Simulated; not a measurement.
## Molecular dynamics, with input and output: AlNH3ClO (part 1 of 4)

AlNH3ClO, computed with RKS PBE-D4/6-31G.

It belongs to a series of runs on one base structure; here: dynamics from the start. Figures and captions count atoms from 1; the log counts them from 0 in places.

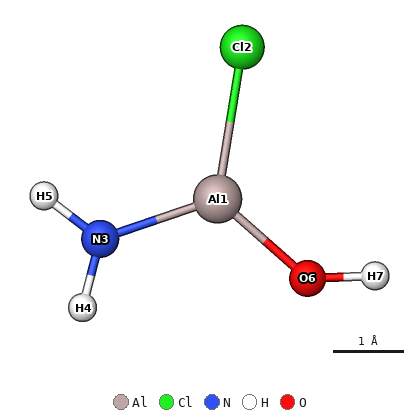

**Figure 1.** The structure as given in the input (ball-and-stick view, seen on its broad side; atoms are numbered from 1 in the order of the input). Sticks mark near contacts. Bond lengths as drawn: Al–Cl 2.20 Å, Al–N 1.78 Å, Al–O 1.72 Å, H–N 1.02 Å and H–O 0.97 Å.

**Results in brief**

| quantity | value |
| --- | --- |
| outcome | finished |
| mean temperature over the second half | 3491 K |
| trajectory | 500 steps, 125 fs |
| ensemble | nvt_nose_hoover |
| temperature in the input | 3000.0 K |
| time step | 0.25 fs |
| potential energy (last step) | −22691.2425 eV |
| mean-field energy (last step) | −22691.1062 eV |
| largest force (length of the vector) (last step) | 6.788 eV/Å |
| hardware | 1 thread of Arm Neoverse V1, 24 GiB of memory available, shared host |
| wall time | 17 min |
| peak memory | 0.096 GiB |

**Remarks**

So short a trajectory is not equilibrated.

**The input**
```yaml
crystal:
  periodic: [false, false, false]
  atoms:
    - { symbol: Al, position_ang: [0.067173, -0.07788, -0.041308] }
    - { symbol: Cl, position_ang: [0.028922, 0.523332, 2.07831] }
    - { symbol: "N", position_ang: [1.620474, 0.015001, -0.909091] }
    - { symbol: H, position_ang: [1.728661, -0.24248, -1.887808] }
    - { symbol: H, position_ang: [2.489727, 0.328986, -0.484276] }
    - { symbol: O, position_ang: [-1.34427, -0.626078, -0.86516] }
    - { symbol: H, position_ang: [-2.277288, -0.767581, -0.642166] }
basis:
  gaussian: { orbitals: "6-31G" }
hamiltonian:
  xc: pbe
  dispersion: d4
md:
  timestep: 0.25
  n_steps: 500
  ensemble: nvt_nose_hoover
  temperature: 3000.0
  initial_velocities: maxwell_boltzmann
  seed: 987899
  nose_hoover: { tau: 20.0, chain_length: 3 }
```

Run as:
```bash
dft run input.yaml --threads 1 --pin off --max-ram 2048MiB --backend cpu --events-out ev --progress --plain --runs-dir out
```

**What the program printed**
```
Engine: dft, aarch64-unknown-linux-gnu
Functional definition: PBE
  parameter kappa = 0.804
  parameter beta = 0.06672455060314922
  exchange = pbe_x(kappa = kappa, mu = beta*pi^2/3)
  correlation = pbe_c(beta = beta)
634 factors; integrals over basis functions are off by at most 1.6e-4 eV
mean field evaluation 1: about -22679.1967 eV, gradient 8.6e1 eV
mean field evaluation 2: about -22588.0122 eV, gradient 1.8e2 eV
mean field evaluation 4: about -22692.6907 eV, gradient 2.2e1 eV
mean field evaluation 8: about -22693.9095 eV, gradient 2.8e-1 eV
mean field evaluation 16: about -22693.9028 eV, gradient 1.8e-5 eV
mean field -22693.90281507 eV, -833.9855459738 hartree, gradient 1.8e-5 eV, S^2 0.000000; 0 other end points of the search recorded, 0 dependent functions left out
the calculation of the forces begins
reference -22693.90285684 eV, -833.9855475092 hartree; 24, 24 occupied and 26, 26 virtual orbitals, 634 factors
md step     0: t =     0.00 fs  T =  3000.0 K  F+E_penalty+E_count = -22694.03150874 eV  E_kin = 1.938900 eV  conserved = -22692.09260875 eV  (24 SCF iters)
these checks for a lower state are left out or cut short: starts, cluster_reference, orbital_swaps, neighbouring_geometries, increment
634 factors; integrals over basis functions are off by at most 1.6e-4 eV
mean field -22693.87463963 eV, -833.9845105457 hartree, gradient 1.6e-5 eV, S^2 0.000000; 0 other end points of the search recorded, 0 dependent functions left out
the calculation of the forces begins
reference -22693.87468139 eV, -833.9845120802 hartree; 24, 24 occupied and 26, 26 virtual orbitals, 634 factors
md step     1: t =     0.25 fs  T =  2958.0 K  F+E_penalty+E_count = -22694.00337035 eV  E_kin = 1.911726 eV  conserved = -22692.09164495 eV  (26 SCF iters, 3 dispersion substeps)
[... from here on the SCF iterations and repeated set-up lines of each step are left out, up to the last step ...]
md step     2: t =     0.50 fs  T =  2842.5 K  F+E_penalty+E_count = -22693.92771389 eV  E_kin = 1.837116 eV  conserved = -22692.09060980 eV  (27 SCF iters, 3 dispersion substeps)
md step     3: t =     0.75 fs  T =  2675.1 K  F+E_penalty+E_count = -22693.81854495 eV  E_kin = 1.728944 eV  conserved = -22692.08965344 eV  (26 SCF iters, 3 dispersion substeps)
md step     4: t =     1.00 fs  T =  2476.6 K  F+E_penalty+E_count = -22693.68935121 eV  E_kin = 1.600657 eV  conserved = -22692.08884146 eV  (26 SCF iters, 3 dispersion substeps)
md step     5: t =     1.25 fs  T =  2265.3 K  F+E_penalty+E_count = -22693.55191255 eV  E_kin = 1.464041 eV  conserved = -22692.08818932 eV  (27 SCF iters, 3 dispersion substeps)
md step     6: t =     1.50 fs  T =  2056.0 K  F+E_penalty+E_count = -22693.41590260 eV  E_kin = 1.328795 eV  conserved = -22692.08768671 eV  (27 SCF iters, 3 dispersion substeps)
md step     7: t =     1.75 fs  T =  1860.7 K  F+E_penalty+E_count = -22693.28891388 eV  E_kin = 1.202541 eV  conserved = -22692.08731377 eV  (27 SCF iters, 3 dispersion substeps)
md step     8: t =     2.00 fs  T =  1688.1 K  F+E_penalty+E_count = -22693.17666691 eV  E_kin = 1.091023 eV  conserved = -22692.08704886 eV  (27 SCF iters, 3 dispersion substeps)
md step     9: t =     2.25 fs  T =  1544.8 K  F+E_penalty+E_count = -22693.08327708 eV  E_kin = 0.998375 eV  conserved = -22692.08687221 eV  (28 SCF iters, 3 dispersion substeps)
md step    10: t =     2.50 fs  T =  1434.9 K  F+E_penalty+E_count = -22693.01151842 eV  E_kin = 0.927388 eV  conserved = -22692.08676717 eV  (28 SCF iters, 3 dispersion substeps)
md step    11: t =     2.75 fs  T =  1361.2 K  F+E_penalty+E_count = -22692.96305697 eV  E_kin = 0.879747 eV  conserved = -22692.08672157 eV  (22 SCF iters, 3 dispersion substeps)
md step    12: t =     3.00 fs  T =  1324.8 K  F+E_penalty+E_count = -22692.93863364 eV  E_kin = 0.856213 eV  conserved = -22692.08672638 eV  (22 SCF iters, 3 dispersion substeps)
md step    13: t =     3.25 fs  T =  1325.6 K  F+E_penalty+E_count = -22692.93819237 eV  E_kin = 0.856753 eV  conserved = -22692.08677774 eV  (22 SCF iters, 3 dispersion substeps)
md step    14: t =     3.50 fs  T =  1362.5 K  F+E_penalty+E_count = -22692.96094395 eV  E_kin = 0.880609 eV  conserved = -22692.08687538 eV  (22 SCF iters, 3 dispersion substeps)
md step    15: t =     3.75 fs  T =  1433.2 K  F+E_penalty+E_count = -22693.00537325 eV  E_kin = 0.926298 eV  conserved = -22692.08702306 eV  (27 SCF iters, 3 dispersion substeps)
md step    16: t =     4.00 fs  T =  1534.2 K  F+E_penalty+E_count = -22693.06919023 eV  E_kin = 0.991563 eV  conserved = -22692.08722790 eV  (27 SCF iters, 3 dispersion substeps)
md step    17: t =     4.25 fs  T =  1660.6 K  F+E_penalty+E_count = -22693.14923136 eV  E_kin = 1.073275 eV  conserved = -22692.08749977 eV  (27 SCF iters, 3 dispersion substeps)
md step    18: t =     4.50 fs  T =  1806.1 K  F+E_penalty+E_count = -22693.24132519 eV  E_kin = 1.167287 eV  conserved = -22692.08785030 eV  (25 SCF iters, 3 dispersion substeps)
md step    19: t =     4.75 fs  T =  1962.4 K  F+E_penalty+E_count = -22693.34014644 eV  E_kin = 1.268293 eV  conserved = -22692.08829042 eV  (28 SCF iters, 3 dispersion substeps)
md step    20: t =     5.00 fs  T =  2119.3 K  F+E_penalty+E_count = -22693.43909360 eV  E_kin = 1.369697 eV  conserved = -22692.08882787 eV  (26 SCF iters, 3 dispersion substeps)
md step    21: t =     5.25 fs  T =  2264.5 K  F+E_penalty+E_count = -22693.53023437 eV  E_kin = 1.463558 eV  conserved = -22692.08946342 eV  (26 SCF iters, 3 dispersion substeps)
md step    22: t =     5.50 fs  T =  2383.8 K  F+E_penalty+E_count = -22693.60438441 eV  E_kin = 1.540674 eV  conserved = -22692.09018242 eV  (27 SCF iters, 3 dispersion substeps)
md step    23: t =     5.75 fs  T =  2461.6 K  F+E_penalty+E_count = -22693.65143598 eV  E_kin = 1.590919 eV  conserved = -22692.09094369 eV  (26 SCF iters, 3 dispersion substeps)
md step    24: t =     6.00 fs  T =  2481.8 K  F+E_penalty+E_count = -22693.66111107 eV  E_kin = 1.604017 eV  conserved = -22692.09166109 eV  (26 SCF iters, 3 dispersion substeps)
md step    25: t =     6.25 fs  T =  2430.7 K  F+E_penalty+E_count = -22693.62439220 eV  E_kin = 1.570990 eV  conserved = -22692.09218588 eV  (26 SCF iters, 3 dispersion substeps)
md step    26: t =     6.50 fs  T =  2300.1 K  F+E_penalty+E_count = -22693.53589250 eV  E_kin = 1.486554 eV  conserved = -22692.09228971 eV  (26 SCF iters, 3 dispersion substeps)
md step    27: t =     6.75 fs  T =  2092.7 K  F+E_penalty+E_count = -22693.39727647 eV  E_kin = 1.352518 eV  conserved = -22692.09169898 eV  (26 SCF iters, 3 dispersion substeps)
md step    28: t =     7.00 fs  T =  1828.2 K  F+E_penalty+E_count = -22693.22113009 eV  E_kin = 1.181550 eV  conserved = -22692.09021589 eV  (26 SCF iters, 3 dispersion substeps)
md step    29: t =     7.25 fs  T =  1546.4 K  F+E_penalty+E_count = -22693.03338523 eV  E_kin = 0.999408 eV  conserved = -22692.08793903 eV  (26 SCF iters, 3 dispersion substeps)
md step    30: t =     7.50 fs  T =  1303.7 K  F+E_penalty+E_count = -22692.87113500 eV  E_kin = 0.842598 eV  conserved = -22692.08545909 eV  (26 SCF iters, 3 dispersion substeps)
md step    31: t =     7.75 fs  T =  1159.2 K  F+E_penalty+E_count = -22692.77332068 eV  E_kin = 0.749191 eV  conserved = -22692.08376294 eV  (27 SCF iters, 3 dispersion substeps)
md step    32: t =     8.00 fs  T =  1152.3 K  F+E_penalty+E_count = -22692.76606717 eV  E_kin = 0.744699 eV  conserved = -22692.08370018 eV  (26 SCF iters, 3 dispersion substeps)
md step    33: t =     8.25 fs  T =  1284.8 K  F+E_penalty+E_count = -22692.85035479 eV  E_kin = 0.830340 eV  conserved = -22692.08536028 eV  (26 SCF iters, 3 dispersion substeps)
md step    34: t =     8.50 fs  T =  1518.9 K  F+E_penalty+E_count = -22693.00066559 eV  E_kin = 0.981681 eV  conserved = -22692.08797431 eV  (26 SCF iters, 3 dispersion substeps)
md step    35: t =     8.75 fs  T =  1793.3 K  F+E_penalty+E_count = -22693.17598768 eV  E_kin = 1.159009 eV  conserved = -22692.09046083 eV  (26 SCF iters, 3 dispersion substeps)
md step    36: t =     9.00 fs  T =  2046.3 K  F+E_penalty+E_count = -22693.33569760 eV  E_kin = 1.322499 eV  conserved = -22692.09206986 eV  (26 SCF iters, 3 dispersion substeps)
md step    37: t =     9.25 fs  T =  2233.7 K  F+E_penalty+E_count = -22693.45118517 eV  E_kin = 1.443616 eV  conserved = -22692.09261680 eV  (26 SCF iters, 3 dispersion substeps)
md step    38: t =     9.50 fs  T =  2334.8 K  F+E_penalty+E_count = -22693.50947344 eV  E_kin = 1.508950 eV  conserved = -22692.09231835 eV  (25 SCF iters, 3 dispersion substeps)
md step    39: t =     9.75 fs  T =  2348.9 K  F+E_penalty+E_count = -22693.51073882 eV  E_kin = 1.518070 eV  conserved = -22692.09152614 eV  (26 SCF iters, 3 dispersion substeps)
md step    40: t =    10.00 fs  T =  2288.2 K  F+E_penalty+E_count = -22693.46345117 eV  E_kin = 1.478893 eV  conserved = -22692.09054907 eV  (27 SCF iters, 3 dispersion substeps)
md step    41: t =    10.25 fs  T =  2171.2 K  F+E_penalty+E_count = -22693.37982664 eV  E_kin = 1.403236 eV  conserved = -22692.08958830 eV  (26 SCF iters, 3 dispersion substeps)
md step    42: t =    10.50 fs  T =  2017.1 K  F+E_penalty+E_count = -22693.27267275 eV  E_kin = 1.303657 eV  conserved = -22692.08874939 eV  (27 SCF iters, 3 dispersion substeps)
md step    43: t =    10.75 fs  T =  1843.8 K  F+E_penalty+E_count = -22693.15361080 eV  E_kin = 1.191648 eV  conserved = -22692.08807107 eV  (27 SCF iters, 3 dispersion substeps)
md step    44: t =    11.00 fs  T =  1666.1 K  F+E_penalty+E_count = -22693.03230464 eV  E_kin = 1.076826 eV  conserved = -22692.08755236 eV  (27 SCF iters, 3 dispersion substeps)
md step    45: t =    11.25 fs  T =  1495.8 K  F+E_penalty+E_count = -22692.91630986 eV  E_kin = 0.966758 eV  conserved = -22692.08717544 eV  (26 SCF iters, 3 dispersion substeps)
md step    46: t =    11.50 fs  T =  1341.6 K  F+E_penalty+E_count = -22692.81123316 eV  E_kin = 0.867095 eV  conserved = -22692.08691489 eV  (27 SCF iters, 3 dispersion substeps)
md step    47: t =    11.75 fs  T =  1209.7 K  F+E_penalty+E_count = -22692.72102386 eV  E_kin = 0.781861 eV  conserved = -22692.08674551 eV  (28 SCF iters, 3 dispersion substeps)
md step    48: t =    12.00 fs  T =  1104.4 K  F+E_penalty+E_count = -22692.64829027 eV  E_kin = 0.713754 eV  conserved = -22692.08664562 eV  (27 SCF iters, 3 dispersion substeps)
md step    49: t =    12.25 fs  T =  1028.1 K  F+E_penalty+E_count = -22692.59459377 eV  E_kin = 0.664439 eV  conserved = -22692.08659786 eV  (27 SCF iters, 3 dispersion substeps)
md step    50: t =    12.50 fs  T =   982.2 K  F+E_penalty+E_count = -22692.56069827 eV  E_kin = 0.634797 eV  conserved = -22692.08659006 eV  (22 SCF iters, 3 dispersion substeps)
md step    51: t =    12.75 fs  T =   967.2 K  F+E_penalty+E_count = -22692.54675230 eV  E_kin = 0.625102 eV  conserved = -22692.08661540 eV  (22 SCF iters, 3 dispersion substeps)
md step    52: t =    13.00 fs  T =   982.7 K  F+E_penalty+E_count = -22692.55239046 eV  E_kin = 0.635124 eV  conserved = -22692.08667171 eV  (22 SCF iters, 3 dispersion substeps)
md step    53: t =    13.25 fs  T =  1027.6 K  F+E_penalty+E_count = -22692.57676444 eV  E_kin = 0.664153 eV  conserved = -22692.08676003 eV  (22 SCF iters, 3 dispersion substeps)
md step    54: t =    13.50 fs  T =  1100.1 K  F+E_penalty+E_count = -22692.61852973 eV  E_kin = 0.710991 eV  conserved = -22692.08688295 eV  (23 SCF iters, 3 dispersion substeps)
md step    55: t =    13.75 fs  T =  1197.4 K  F+E_penalty+E_count = -22692.67581171 eV  E_kin = 0.773907 eV  conserved = -22692.08704409 eV  (28 SCF iters, 3 dispersion substeps)
md step    56: t =    14.00 fs  T =  1316.1 K  F+E_penalty+E_count = -22692.74616135 eV  E_kin = 0.850586 eV  conserved = -22692.08724725 eV  (28 SCF iters, 3 dispersion substeps)
md step    57: t =    14.25 fs  T =  1451.5 K  F+E_penalty+E_count = -22692.82650674 eV  E_kin = 0.938079 eV  conserved = -22692.08749550 eV  (28 SCF iters, 3 dispersion substeps)
md step    58: t =    14.50 fs  T =  1597.9 K  F+E_penalty+E_count = -22692.91311487 eV  E_kin = 1.032754 eV  conserved = -22692.08778960 eV  (27 SCF iters, 3 dispersion substeps)
md step    59: t =    14.75 fs  T =  1748.9 K  F+E_penalty+E_count = -22693.00159377 eV  E_kin = 1.130287 eV  conserved = -22692.08812743 eV  (27 SCF iters, 3 dispersion substeps)
md step    60: t =    15.00 fs  T =  1896.5 K  F+E_penalty+E_count = -22693.08695289 eV  E_kin = 1.225716 eV  conserved = -22692.08850540 eV  (26 SCF iters, 3 dispersion substeps)
md step    61: t =    15.25 fs  T =  2032.4 K  F+E_penalty+E_count = -22693.16370481 eV  E_kin = 1.313528 eV  conserved = -22692.08891986 eV  (26 SCF iters, 3 dispersion substeps)
md step    62: t =    15.50 fs  T =  2147.2 K  F+E_penalty+E_count = -22693.22597283 eV  E_kin = 1.387763 eV  conserved = -22692.08937120 eV  (26 SCF iters, 3 dispersion substeps)
md step    63: t =    15.75 fs  T =  2231.3 K  F+E_penalty+E_count = -22693.26756310 eV  E_kin = 1.442076 eV  conserved = -22692.08986147 eV  (26 SCF iters, 3 dispersion substeps)
md step    64: t =    16.00 fs  T =  2274.2 K  F+E_penalty+E_count = -22693.28203452 eV  E_kin = 1.469817 eV  conserved = -22692.09038414 eV  (26 SCF iters, 3 dispersion substeps)
md step    65: t =    16.25 fs  T =  2265.7 K  F+E_penalty+E_count = -22693.26294054 eV  E_kin = 1.464300 eV  conserved = -22692.09089546 eV  (26 SCF iters, 3 dispersion substeps)
md step    66: t =    16.50 fs  T =  2196.6 K  F+E_penalty+E_count = -22693.20465411 eV  E_kin = 1.419675 eV  conserved = -22692.09127034 eV  (26 SCF iters, 3 dispersion substeps)
md step    67: t =    16.75 fs  T =  2062.5 K  F+E_penalty+E_count = -22693.10439677 eV  E_kin = 1.333010 eV  conserved = -22692.09126418 eV  (26 SCF iters, 3 dispersion substeps)
md step    68: t =    17.00 fs  T =  1869.0 K  F+E_penalty+E_count = -22692.96589543 eV  E_kin = 1.207951 eV  conserved = -22692.09055253 eV  (26 SCF iters, 3 dispersion substeps)
md step    69: t =    17.25 fs  T =  1638.8 K  F+E_penalty+E_count = -22692.80392340 eV  E_kin = 1.059166 eV  conserved = -22692.08891580 eV  (26 SCF iters, 3 dispersion substeps)
md step    70: t =    17.50 fs  T =  1415.4 K  F+E_penalty+E_count = -22692.64689679 eV  E_kin = 0.914747 eV  conserved = -22692.08655347 eV  (26 SCF iters, 3 dispersion substeps)
md step    71: t =    17.75 fs  T =  1256.9 K  F+E_penalty+E_count = -22692.53308821 eV  E_kin = 0.812356 eV  conserved = -22692.08428390 eV  (26 SCF iters, 3 dispersion substeps)
md step    72: t =    18.00 fs  T =  1217.7 K  F+E_penalty+E_count = -22692.49803301 eV  E_kin = 0.786991 eV  conserved = -22692.08324756 eV  (26 SCF iters, 3 dispersion substeps)
md step    73: t =    18.25 fs  T =  1322.7 K  F+E_penalty+E_count = -22692.55773122 eV  E_kin = 0.854887 eV  conserved = -22692.08412320 eV  (27 SCF iters, 3 dispersion substeps)
md step    74: t =    18.50 fs  T =  1553.3 K  F+E_penalty+E_count = -22692.69870846 eV  E_kin = 1.003919 eV  conserved = -22692.08654260 eV  (26 SCF iters, 3 dispersion substeps)
md step    75: t =    18.75 fs  T =  1853.7 K  F+E_penalty+E_count = -22692.88305622 eV  E_kin = 1.198073 eV  conserved = -22692.08935494 eV  (26 SCF iters, 3 dispersion substeps)
md step    76: t =    19.00 fs  T =  2155.3 K  F+E_penalty+E_count = -22693.06498681 eV  E_kin = 1.392953 eV  conserved = -22692.09145636 eV  (26 SCF iters, 3 dispersion substeps)
md step    77: t =    19.25 fs  T =  2401.1 K  F+E_penalty+E_count = -22693.20745892 eV  E_kin = 1.551806 eV  conserved = -22692.09236371 eV  (26 SCF iters, 3 dispersion substeps)
md step    78: t =    19.50 fs  T =  2559.0 K  F+E_penalty+E_count = -22693.29039662 eV  E_kin = 1.653881 eV  conserved = -22692.09219785 eV  (26 SCF iters, 3 dispersion substeps)
md step    79: t =    19.75 fs  T =  2621.6 K  F+E_penalty+E_count = -22693.31005351 eV  E_kin = 1.694318 eV  conserved = -22692.09136016 eV  (25 SCF iters, 3 dispersion substeps)
```
